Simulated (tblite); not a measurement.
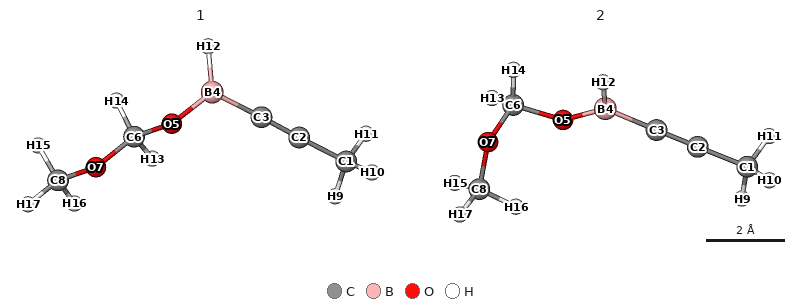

Two geometries of C₅H₉BO₂, drawn at one scale. One is the start of a relaxation, the other its converged end. The picture is a ball-and-stick view, seen from a free direction.

Theory: tblite 0.8.0, GFN2-xTB geometry optimisation, gas phase. 

Question: Which geometry has the lower energy?

Answer: Structure 2 is the relaxed one. After 156 geometry steps the energy has fallen by 1.168 eV. H13 moves most after the best rigid fit: 2.25 Å. Largest moves by element: H 2.25 Å, O 1.60 Å, C 1.02 Å, B 0.51 Å. Some distances before and after: B4–O5 1.469 → 1.343 Å, C1–C2 1.470 → 1.446 Å, C3–B4 1.537 → 1.515 Å, C8–H15 1.118 → 1.097 Å. Among the angles between lasting bonds that change: B4–O5–C6 108.9° → 123.8°, O7–C6–H14 109.9° → 105.5°, C6–O7–C8 109.3° → 113.7°. Among other motions, groups turn about C6–O7 by about 115°, B4–O5 by about 95°, O5–C6 by about 90°.
